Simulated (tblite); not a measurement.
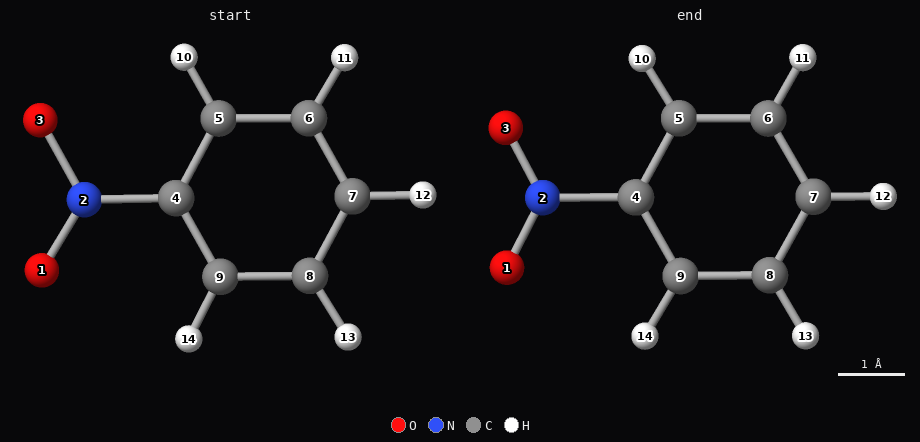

The structure of C6H5NO2 before (left) and after (right) a relaxation, at one scale.

Style: ball-and-stick. Shown face on.

Level of theory: GFN2-xTB geometry optimisation, gas phase in tblite 0.8.0. 

### Summarise the run.

The energy falls by 90.5 kJ/mol in 21 geometry steps. O3 moves most after the best rigid fit: 0.14 Å. By element the largest moves are O 0.14 Å, H 0.07 Å, N 0.04 Å, C 0.02 Å. Some distances before and after: N2–O3 1.396 → 1.213 Å, O1–N2 1.275 → 1.212 Å, C8–H13 1.107 → 1.079 Å, N2–C4 1.420 → 1.442 Å. Bond angles that change, for instance: O1–N2–O3 119.4° → 124.7°, O1–N2–C4 122.5° → 117.7°, C4–C9–H14 123.3° → 119.3°.
